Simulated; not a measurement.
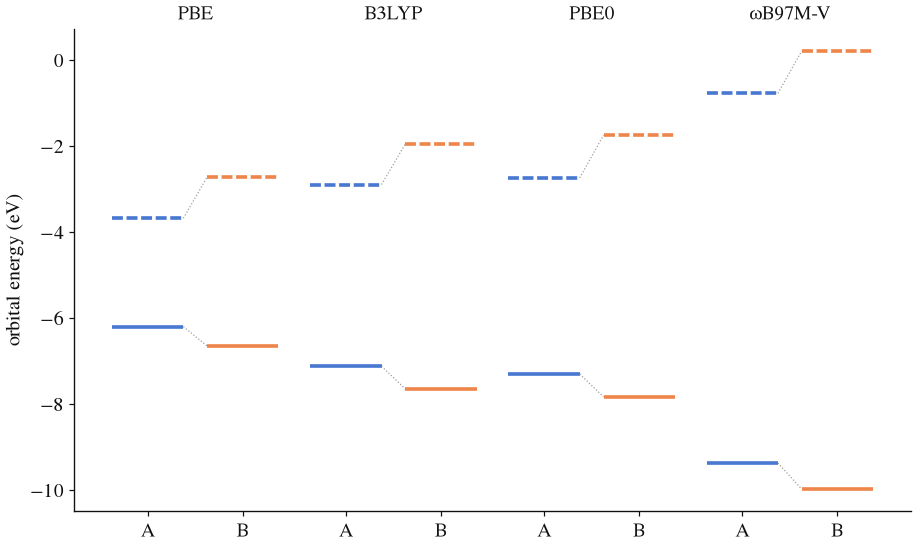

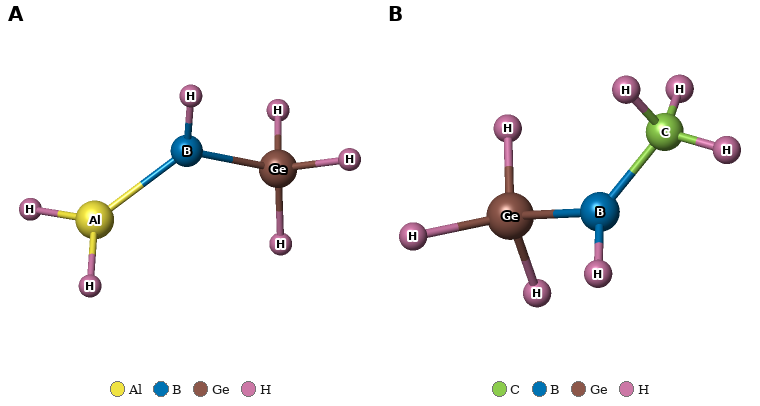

One change: A, AlBGeH₆ (SMILES [AlH2][BH][GeH3]), becomes B, CH₇BGe (SMILES C[BH][GeH3]). AlH₂ on B is replaced by CH₃. HOMO (solid) and LUMO (dashed) computed in def2-TZVPP at PBE0-D4/def2-TZVP geometries, both minima by their frequencies, gas phase. Empty levels above zero depend strongly on the basis.

What does the change do to HOMO and LUMO?

Answer. PBE: the HOMO falls by 0.45 eV, the LUMO rises by 0.96 eV, and the separation goes from 2.52 to 3.93 eV. B3LYP: the HOMO falls by 0.53 eV, the LUMO rises by 0.94 eV, and the separation goes from 4.22 to 5.70 eV. PBE0: the HOMO falls by 0.53 eV, the LUMO rises by 0.99 eV, and the separation goes from 4.56 to 6.08 eV. ωB97M-V: the HOMO falls by 0.61 eV, the LUMO rises by 0.99 eV, and the separation goes from 8.60 to 10.19 eV.

Do the functionals agree on the effect?

Answer. They agree on the direction for both levels; the HOMO shift lies between −0.61 and −0.45 eV and the LUMO shift between 0.94 and 0.99 eV, while the separations themselves differ by up to 6.3 eV between functionals.
